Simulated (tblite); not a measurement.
## Run report: C₅H₁₄BN, geometry relaxation (part 1 of 2)

The run: geometry relaxation of C₅H₁₄BN. Method and program: GFN2-xTB geometry optimisation, gas phase (tblite 0.8.0).

It belongs to a series of runs on one base structure; here: H on N replaced by cBu.

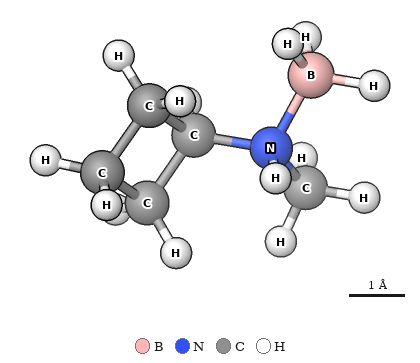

*The starting structure (ball-and-stick view, seen at a tilt).*

Bond lengths as drawn: B–H 1.19 to 1.21 Å, B–N 1.56 Å, C–C 1.51 to 1.54 Å, C–H 1.10 to 1.13 Å, C–N 1.46 to 1.49 Å and H–N 1.05 Å.

Input
```
{"job": {"kind": "relax", "xc": "GFN2-xTB", "basis": "xTB"}, "charge": 0, "multiplicity": 1}
B     -1.839700    -0.577300     0.968700
N     -0.924000     0.284800     0.049400
C     -1.614900     0.571100    -1.200100
C      0.352000    -0.428600    -0.223200
C      1.417600     0.427800    -0.892500
C      2.335000     0.255000     0.294700
C      1.276100    -0.563900     1.001900
H     -1.344300    -0.742000     2.042600
H     -2.060400    -1.639900     0.470800
H     -2.889700    -0.012800     1.151500
H     -0.728400     1.184600     0.546500
H     -1.021600     1.238200    -1.850300
H     -2.585000     1.112300    -0.997500
H     -1.840100    -0.358700    -1.773900
H      0.200800    -1.400800    -0.737000
H      1.821100    -0.043800    -1.807900
H      1.132000     1.497900    -1.033000
H      3.245600    -0.345700     0.054000
H      2.553800     1.219000     0.821800
H      1.602500    -1.614600     1.189500
H      0.902600    -0.045800     1.923400
```

The first line tells a small driver script what to run in tblite; the rest is the geometry in Å.

Machine: 1 CPU thread, shared host.

Launched with:
```bash
OMP_NUM_THREADS=1 python <driver script> task.json out
```

What the program printed
```
step      E/eV     max force
  0    -598.08937    1.826
  1    -598.30129    1.017
  2    -598.40042    0.529
  3    -598.45381    0.364
  4    -598.47745    0.265
  5    -598.48985    0.198
  6    -598.49716    0.157
  7    -598.50113    0.152
  8    -598.50344    0.091
  9    -598.50463    0.062
 10    -598.50532    0.054
 11    -598.50586    0.064
 12    -598.50635    0.046
 13    -598.50684    0.046
 14    -598.50736    0.057
 15    -598.50783    0.065
 16    -598.50818    0.048
 17    -598.50842    0.032
 18    -598.50861    0.030
 19    -598.50882    0.042
 20    -598.50906    0.053
 21    -598.50932    0.044
 22    -598.50957    0.032
 23    -598.50979    0.037
 24    -598.50998    0.037
 25    -598.51022    0.041
 26    -598.51056    0.041
 27    -598.51100    0.044
 28    -598.51153    0.048
 29    -598.51214    0.060
 30    -598.51283    0.069
 31    -598.51366    0.072
 32    -598.51458    0.067
 33    -598.51546    0.059
 34    -598.51621    0.070
 35    -598.51686    0.074
 36    -598.51742    0.062
 37    -598.51794    0.053
 38    -598.51845    0.063
 39    -598.51896    0.069
 40    -598.51942    0.054
 41    -598.51980    0.038
 42    -598.52013    0.040
 43    -598.52049    0.055
 44    -598.52096    0.060
 45    -598.52155    0.065
 46    -598.52220    0.073
 47    -598.52266    0.070
 48    -598.52312    0.055
 49    -598.52346    0.038
 50    -598.52382    0.035
 51    -598.52403    0.035
 52    -598.52441    0.042
 53    -598.52471    0.043
 54    -598.52504    0.053
 55    -598.52538    0.050
 56    -598.52579    0.047
 57    -598.52619    0.052
 58    -598.52653    0.036
 59    -598.52680    0.039
 60    -598.52709    0.039
 61    -598.52750    0.066
 62    -598.52802    0.076
 63    -598.52849    0.053
 64    -598.52881    0.033
 65    -598.52906    0.041
 66    -598.52929    0.045
 67    -598.52951    0.043
 68    -598.52971    0.025
 69    -598.52988    0.024
 70    -598.53000    0.028
 71    -598.53018    0.037
 72    -598.53035    0.029
 73    -598.53046    0.019
 74    -598.53053    0.016
 75    -598.53059    0.019
 76    -598.53064    0.017
 77    -598.53068    0.013
 78    -598.53071    0.013
 79    -598.53073    0.012
 80    -598.53076    0.012
 81    -598.53079    0.013
 82    -598.53083    0.012
 83    -598.53085    0.011
 84    -598.53089    0.014
 85    -598.53093    0.015
 86    -598.53098    0.016
 87    -598.53103    0.015
 88    -598.53106    0.011
 89    -598.53108    0.009
```

Trajectory as extended XYZ (Å, eV, eV/Å), 23 of the 90 frames kept, from step=0 to step=89
```
21
Properties=species:S:1:pos:R:3:forces:R:3 step=0 energy=-598.08937
B    -1.8397   -0.5773    0.9687   -1.2120  -0.7080   1.1680
N    -0.9240    0.2848    0.0494    0.7310   0.0390  -0.5830
C    -1.6149    0.5711   -1.2001   -0.7970   0.6880  -0.6660
C     0.3520   -0.4286   -0.2232   -0.4170   0.1390   0.4570
C     1.4176    0.4278   -0.8925    0.1500   0.6690  -1.1530
C     2.3350    0.2550    0.2947    1.3740   0.3990   0.4320
C     1.2761   -0.5639    1.0019   -0.2880  -0.5260   0.9920
H    -1.3443   -0.7420    2.0426    0.2910   0.0780  -0.0030
H    -2.0604   -1.6399    0.4708    0.1600   0.0020  -0.2450
H    -2.8897   -0.0128    1.1515    0.1370   0.1960  -0.2090
H    -0.7284    1.1846    0.5465   -0.0620  -0.9870  -0.5290
H    -1.0216    1.2382   -1.8503   -0.0750  -0.2570   0.1240
H    -2.5850    1.1123   -0.9975    0.9200  -0.7360  -0.0770
H    -1.8401   -0.3587   -1.7739    0.1630   0.6270   0.6870
H     0.2008   -1.4008   -0.7370   -0.4670   0.6770   0.3520
H     1.8211   -0.0438   -1.8079   -0.3040   0.6700   0.1910
H     1.1320    1.4979   -1.0330    0.1760  -0.8610  -0.3240
H     3.2456   -0.3457    0.0540   -0.4560   0.8540   0.3700
H     2.5538    1.2190    0.8218    0.3150  -0.9290  -0.4980
H     1.6025   -1.6146    1.1895   -0.5150   0.8720   0.2490
H     0.9026   -0.0458    1.9234    0.1770  -0.9070  -0.7350
21
Properties=species:S:1:pos:R:3:forces:R:3 step=4 energy=-598.47745
B    -1.8984   -0.6188    1.0240    0.1210   0.0460  -0.1420
N    -0.9193    0.2645    0.0203   -0.0570  -0.0760   0.2430
C    -1.6146    0.5921   -1.2181    0.0700  -0.0770   0.0580
C     0.3532   -0.4084   -0.2101   -0.0470  -0.0290  -0.0910
C     1.4323    0.4364   -0.9048   -0.0460   0.0410  -0.1110
C     2.3527    0.2578    0.3010    0.1100   0.0490  -0.0350
C     1.2763   -0.5620    1.0076   -0.0710  -0.0080   0.0330
H    -1.3196   -0.7384    2.0537    0.0150  -0.0150   0.0520
H    -2.0537   -1.6481    0.4534   -0.0820  -0.1260   0.0180
H    -2.8970    0.0117    1.1392   -0.0940   0.0760   0.0040
H    -0.7287    1.1285    0.5185   -0.0260   0.0370   0.1200
H    -1.0186    1.2356   -1.8610    0.0900   0.0820  -0.1240
H    -2.5564    1.0806   -0.9918   -0.0400   0.0470   0.0840
H    -1.8362   -0.3312   -1.7382   -0.0430  -0.1670  -0.1230
H     0.1585   -1.3539   -0.7109   -0.1810  -0.0810  -0.0420
H     1.8084    0.0000   -1.8228    0.0230   0.0940  -0.1750
H     1.1386    1.4677   -1.0690    0.0070   0.1180  -0.1610
H     3.2511   -0.2991    0.0772    0.2620  -0.0010   0.0370
H     2.5951    1.1843    0.8047    0.2220   0.1210   0.0690
H     1.5680   -1.5832    1.2188   -0.0980  -0.1160   0.0980
H     0.8992   -0.0992    1.9078   -0.1360  -0.0140   0.1860
21
Properties=species:S:1:pos:R:3:forces:R:3 step=8 energy=-598.50344
B    -1.8981   -0.6203    1.0195   -0.0230  -0.0160   0.0020
N    -0.9217    0.2597    0.0296    0.0450   0.0330  -0.0570
C    -1.6097    0.5866   -1.2175    0.0020  -0.0140   0.0130
C     0.3523   -0.4093   -0.2136    0.0420   0.0190  -0.0070
C     1.4335    0.4412   -0.9138    0.0400  -0.0080   0.0350
C     2.3630    0.2617    0.2990   -0.0220  -0.0120   0.0060
C     1.2741   -0.5601    1.0105    0.0300   0.0230  -0.0290
H    -1.3189   -0.7401    2.0564   -0.0600  -0.0110  -0.0470
H    -2.0636   -1.6604    0.4569   -0.0440   0.0280   0.0620
H    -2.9019    0.0190    1.1372    0.0550  -0.0370  -0.0100
H    -0.7335    1.1241    0.5320   -0.0400  -0.0170   0.0540
H    -1.0130    1.2353   -1.8670   -0.0150  -0.0730   0.0520
H    -2.5508    1.0792   -0.9829    0.0210   0.0000   0.0000
H    -1.8377   -0.3395   -1.7435    0.0200   0.0200   0.0140
H     0.1316   -1.3555   -0.7121   -0.0070   0.0330   0.0100
H     1.8084    0.0180   -1.8437   -0.0010   0.0300   0.0110
H     1.1411    1.4759   -1.0923    0.0190  -0.0220  -0.0010
H     3.2763   -0.2901    0.0854   -0.0400   0.0180   0.0070
H     2.6257    1.1888    0.8066    0.0200  -0.0290  -0.0370
H     1.5500   -1.5881    1.2327   -0.0280   0.0260  -0.0070
H     0.8840   -0.1091    1.9200   -0.0110   0.0100  -0.0690
21
Properties=species:S:1:pos:R:3:forces:R:3 step=12 energy=-598.50635
B    -1.8986   -0.6215    1.0172   -0.0010  -0.0010   0.0040
N    -0.9179    0.2605    0.0291   -0.0280  -0.0200   0.0300
C    -1.6089    0.5839   -1.2145    0.0000   0.0070  -0.0040
C     0.3560   -0.4063   -0.2159   -0.0210   0.0040   0.0050
C     1.4382    0.4423   -0.9135   -0.0090   0.0160  -0.0270
C     2.3642    0.2617    0.2989    0.0270   0.0050  -0.0100
C     1.2753   -0.5580    1.0074   -0.0130  -0.0010   0.0070
H    -1.3265   -0.7426    2.0528    0.0090  -0.0140   0.0360
H    -2.0728   -1.6610    0.4650   -0.0240  -0.0330  -0.0160
H    -2.8975    0.0171    1.1353   -0.0240   0.0300  -0.0100
H    -0.7404    1.1210    0.5420   -0.0120  -0.0160   0.0110
H    -1.0115    1.2274   -1.8637    0.0270   0.0060  -0.0140
H    -2.5481    1.0795   -0.9811    0.0040  -0.0040   0.0030
H    -1.8357   -0.3406   -1.7423   -0.0020  -0.0150   0.0260
H     0.1279   -1.3512   -0.7118    0.0220   0.0030  -0.0200
H     1.8101    0.0239   -1.8457    0.0290  -0.0120  -0.0070
H     1.1446    1.4752   -1.0945    0.0110   0.0280   0.0180
H     3.2761   -0.2891    0.0866    0.0130  -0.0380  -0.0140
H     2.6330    1.1875    0.8026    0.0010   0.0140   0.0040
H     1.5442   -1.5861    1.2332    0.0060   0.0010  -0.0070
H     0.8794   -0.1065    1.9124   -0.0110   0.0390  -0.0110
21
Properties=species:S:1:pos:R:3:forces:R:3 step=16 energy=-598.50818
B    -1.9022   -0.6253    1.0180   -0.0360  -0.0200   0.0240
N    -0.9201    0.2566    0.0330    0.0170   0.0060  -0.0230
C    -1.6070    0.5828   -1.2120   -0.0030  -0.0100  -0.0050
C     0.3566   -0.4021   -0.2180    0.0130  -0.0140  -0.0080
C     1.4412    0.4459   -0.9165    0.0000   0.0090   0.0130
C     2.3684    0.2613    0.2959   -0.0090  -0.0070  -0.0040
C     1.2748   -0.5542    1.0043    0.0090   0.0140   0.0070
H    -1.3320   -0.7485    2.0570   -0.0120  -0.0070  -0.0090
H    -2.0864   -1.6672    0.4686    0.0060   0.0180  -0.0070
H    -2.8984    0.0221    1.1313    0.0020  -0.0010   0.0070
H    -0.7497    1.1139    0.5531    0.0060  -0.0010   0.0010
H    -1.0042    1.2211   -1.8632   -0.0070  -0.0080   0.0190
H    -2.5456    1.0796   -0.9798    0.0050   0.0120  -0.0140
H    -1.8347   -0.3446   -1.7342   -0.0120  -0.0060  -0.0010
H     0.1315   -1.3457   -0.7166    0.0130  -0.0190  -0.0260
H     1.8176    0.0265   -1.8475   -0.0190   0.0150   0.0080
H     1.1511    1.4808   -1.0914    0.0110   0.0160  -0.0080
H     3.2767   -0.2972    0.0838   -0.0100   0.0020  -0.0070
H     2.6390    1.1879    0.7991    0.0140  -0.0240  -0.0060
H     1.5407   -1.5827    1.2321   -0.0020   0.0170   0.0200
H     0.8739   -0.0940    1.9024    0.0150   0.0100   0.0190
21
Properties=species:S:1:pos:R:3:forces:R:3 step=20 energy=-598.50906
B    -1.9089   -0.6293    1.0213    0.0320   0.0270  -0.0330
N    -0.9197    0.2538    0.0328   -0.0230  -0.0180   0.0180
C    -1.6071    0.5803   -1.2114   -0.0040  -0.0020   0.0030
C     0.3582   -0.4023   -0.2200   -0.0120   0.0120   0.0150
C     1.4419    0.4497   -0.9161   -0.0070   0.0010  -0.0040
C     2.3695    0.2600    0.2940    0.0090   0.0030   0.0050
C     1.2749   -0.5505    1.0046   -0.0060  -0.0100   0.0020
H    -1.3370   -0.7532    2.0582   -0.0090  -0.0100   0.0040
H    -2.0918   -1.6674    0.4676   -0.0100  -0.0050  -0.0070
H    -2.9001    0.0247    1.1316   -0.0100  -0.0060   0.0120
H    -0.7517    1.1095    0.5568    0.0110  -0.0110  -0.0170
H    -1.0017    1.2171   -1.8607    0.0020  -0.0090  -0.0120
H    -2.5437    1.0823   -0.9823    0.0000   0.0010   0.0000
H    -1.8376   -0.3479   -1.7310   -0.0100   0.0060  -0.0100
H     0.1373   -1.3461   -0.7236    0.0180   0.0210   0.0150
H     1.8168    0.0311   -1.8473   -0.0080   0.0090  -0.0160
H     1.1563    1.4864   -1.0910   -0.0060  -0.0050   0.0100
H     3.2751   -0.3015    0.0801   -0.0010  -0.0120  -0.0130
H     2.6457    1.1838    0.7970    0.0210   0.0090   0.0090
H     1.5393   -1.5777    1.2372    0.0020  -0.0040   0.0250
H     0.8753   -0.0859    1.9018    0.0100   0.0040  -0.0080
21
Properties=species:S:1:pos:R:3:forces:R:3 step=24 energy=-598.50998
B    -1.9116   -0.6297    1.0189   -0.0190  -0.0240   0.0150
N    -0.9226    0.2480    0.0344    0.0180   0.0210  -0.0200
C    -1.6081    0.5766   -1.2104    0.0010   0.0060  -0.0130
C     0.3591   -0.4002   -0.2193    0.0150  -0.0020   0.0050
C     1.4417    0.4546   -0.9153    0.0020   0.0030   0.0070
C     2.3724    0.2585    0.2922    0.0080  -0.0050  -0.0080
C     1.2753   -0.5470    1.0057    0.0180   0.0090   0.0100
H    -1.3457   -0.7617    2.0589    0.0120   0.0000  -0.0140
H    -2.1010   -1.6674    0.4650   -0.0050   0.0030  -0.0090
H    -2.9031    0.0253    1.1347    0.0120  -0.0070  -0.0070
H    -0.7519    1.1028    0.5580   -0.0090   0.0210  -0.0020
H    -0.9982    1.2087   -1.8600    0.0070  -0.0090  -0.0150
H    -2.5414    1.0862   -0.9850   -0.0030  -0.0070   0.0140
H    -1.8440   -0.3505   -1.7298   -0.0090   0.0040  -0.0020
H     0.1485   -1.3424   -0.7283   -0.0090  -0.0120   0.0220
H     1.8130    0.0395   -1.8501   -0.0080   0.0060   0.0040
H     1.1606    1.4926   -1.0873   -0.0260   0.0060   0.0250
H     3.2721   -0.3099    0.0721    0.0040  -0.0120  -0.0080
H     2.6593    1.1796    0.7960    0.0070  -0.0110  -0.0050
H     1.5375   -1.5725    1.2496   -0.0050  -0.0020   0.0000
H     0.8792   -0.0741    1.8996   -0.0110   0.0120   0.0020
21
Properties=species:S:1:pos:R:3:forces:R:3 step=28 energy=-598.51153
B    -1.9189   -0.6368    1.0167    0.0250   0.0130  -0.0200
N    -0.9231    0.2450    0.0318    0.0000  -0.0210   0.0400
C    -1.6092    0.5731   -1.2139    0.0220  -0.0200   0.0250
C     0.3641   -0.3969   -0.2141   -0.0110  -0.0080  -0.0230
C     1.4412    0.4635   -0.9112    0.0020  -0.0050   0.0150
C     2.3816    0.2538    0.2874   -0.0150  -0.0180   0.0090
C     1.2813   -0.5390    1.0119   -0.0430   0.0110  -0.0180
H    -1.3529   -0.7762    2.0548    0.0300  -0.0090  -0.0150
H    -2.1173   -1.6675    0.4546    0.0110  -0.0090  -0.0090
H    -2.9047    0.0234    1.1375   -0.0100   0.0160  -0.0110
H    -0.7549    1.1005    0.5555   -0.0280   0.0150  -0.0020
H    -0.9907    1.1921   -1.8678   -0.0260   0.0210  -0.0140
H    -2.5381    1.0894   -0.9836    0.0260   0.0170  -0.0140
H    -1.8587   -0.3520   -1.7297    0.0080  -0.0210   0.0090
H     0.1632   -1.3403   -0.7233   -0.0220  -0.0310   0.0140
H     1.8024    0.0567   -1.8543   -0.0030   0.0300   0.0180
H     1.1547    1.5033   -1.0686    0.0040  -0.0190   0.0300
H     3.2692   -0.3293    0.0547   -0.0050   0.0060   0.0040
H     2.6861    1.1687    0.7927    0.0180  -0.0190  -0.0260
H     1.5329   -1.5644    1.2717   -0.0030   0.0410  -0.0180
H     0.8827   -0.0503    1.8968    0.0200   0.0110   0.0070
21
Properties=species:S:1:pos:R:3:forces:R:3 step=32 energy=-598.51458
B    -1.9284   -0.6482    1.0073    0.0060   0.0130  -0.0100
N    -0.9248    0.2359    0.0331   -0.0380   0.0180  -0.0520
C    -1.6067    0.5611   -1.2158   -0.0340   0.0130  -0.0370
C     0.3696   -0.3931   -0.2076   -0.0350  -0.0040   0.0470
C     1.4389    0.4791   -0.8993   -0.0380  -0.0160  -0.0250
C     2.3957    0.2397    0.2790   -0.0050   0.0180  -0.0170
C     1.2833   -0.5184    1.0206    0.0300  -0.0010   0.0320
H    -1.3578   -0.8090    2.0404    0.0160  -0.0070  -0.0220
H    -2.1462   -1.6693    0.4321    0.0380   0.0170   0.0020
H    -2.9077    0.0237    1.1388    0.0330  -0.0050  -0.0040
H    -0.7709    1.0984    0.5518    0.0040  -0.0490   0.0100
H    -0.9844    1.1627   -1.8843   -0.0070  -0.0080   0.0370
H    -2.5219    1.1012   -0.9858    0.0000   0.0090  -0.0220
H    -1.8831   -0.3618   -1.7234    0.0390  -0.0180   0.0400
H     0.1849   -1.3452   -0.7089   -0.0270   0.0230   0.0060
H     1.7825    0.1009   -1.8586    0.0250   0.0170  -0.0400
H     1.1450    1.5210   -1.0196    0.0180   0.0140   0.0230
H     3.2597   -0.3686    0.0216   -0.0350  -0.0300   0.0210
H     2.7457    1.1409    0.7773    0.0070   0.0140  -0.0050
H     1.5223   -1.5369    1.3095   -0.0060  -0.0310   0.0120
H     0.8953    0.0028    1.8916    0.0060   0.0100   0.0020
21
Properties=species:S:1:pos:R:3:forces:R:3 step=36 energy=-598.51742
B    -1.9321   -0.6546    0.9969    0.0120  -0.0140   0.0020
N    -0.9314    0.2306    0.0288    0.0240   0.0050   0.0350
C    -1.6094    0.5532   -1.2217    0.0130   0.0030   0.0190
C     0.3691   -0.3902   -0.1971    0.0250   0.0200  -0.0350
C     1.4317    0.4886   -0.8924    0.0330   0.0200   0.0080
C     2.4038    0.2297    0.2698   -0.0050  -0.0210   0.0100
C     1.2869   -0.5019    1.0317   -0.0270  -0.0010  -0.0120
H    -1.3551   -0.8357    2.0223    0.0170   0.0110   0.0010
H    -2.1586   -1.6674    0.4127    0.0180  -0.0130  -0.0170
H    -2.9039    0.0233    1.1392   -0.0010   0.0000   0.0150
H    -0.7837    1.0902    0.5508    0.0050   0.0210   0.0340
H    -0.9803    1.1406   -1.8935    0.0340   0.0020  -0.0170
H    -2.5121    1.1134   -0.9939   -0.0500  -0.0210  -0.0310
H    -1.8948   -0.3751   -1.7118   -0.0010  -0.0040  -0.0150
H     0.1951   -1.3462   -0.6935   -0.0130   0.0060   0.0000
H     1.7690    0.1411   -1.8671   -0.0310   0.0100   0.0060
H     1.1397    1.5351   -0.9733   -0.0010   0.0030  -0.0140
H     3.2427   -0.4066   -0.0003   -0.0180  -0.0310   0.0020
H     2.7929    1.1199    0.7610   -0.0220  -0.0050  -0.0250
H     1.5132   -1.5183    1.3413   -0.0120   0.0150   0.0190
H     0.9085    0.0474    1.8896    0.0000  -0.0080   0.0140
21
Properties=species:S:1:pos:R:3:forces:R:3 step=40 energy=-598.51942
B    -1.9316   -0.6617    0.9905    0.0110   0.0060   0.0040
N    -0.9327    0.2311    0.0302   -0.0250   0.0240  -0.0060
C    -1.6094    0.5494   -1.2237    0.0130  -0.0020  -0.0070
C     0.3710   -0.3837   -0.1940   -0.0370   0.0030   0.0350
C     1.4312    0.4987   -0.8870   -0.0370  -0.0100  -0.0030
C     2.4082    0.2186    0.2649    0.0020  -0.0030  -0.0150
C     1.2850   -0.4904    1.0382    0.0050   0.0110   0.0040
H    -1.3482   -0.8513    2.0102    0.0070  -0.0040   0.0180
H    -2.1605   -1.6684    0.3954    0.0090   0.0010   0.0010
H    -2.8994    0.0213    1.1435    0.0020  -0.0310   0.0110
H    -0.7911    1.0882    0.5589   -0.0030   0.0170  -0.0060
H    -0.9713    1.1244   -1.9003   -0.0210  -0.0080   0.0170
H    -2.5146    1.1146   -1.0086    0.0390  -0.0360  -0.0110
H    -1.8999   -0.3832   -1.7054    0.0250   0.0270  -0.0030
H     0.1984   -1.3436   -0.6839    0.0150   0.0210  -0.0200
H     1.7535    0.1710   -1.8729   -0.0030  -0.0100   0.0000
H     1.1373    1.5463   -0.9447    0.0160   0.0080  -0.0050
H     3.2254   -0.4415   -0.0135    0.0070  -0.0070  -0.0020
H     2.8201    1.1041    0.7440    0.0160  -0.0200   0.0130
H     1.5028   -1.5027    1.3674   -0.0220   0.0100  -0.0080
H     0.9169    0.0756    1.8904   -0.0200   0.0030  -0.0170
```

A run of the GFN2-xTB geometry optimisation behind this (21 atoms in its input) took 0.46 s of wall time on one thread of Arm Neoverse V2, with a peak memory of 0.18 GiB. The machine was shared with other jobs, which can slow a run.
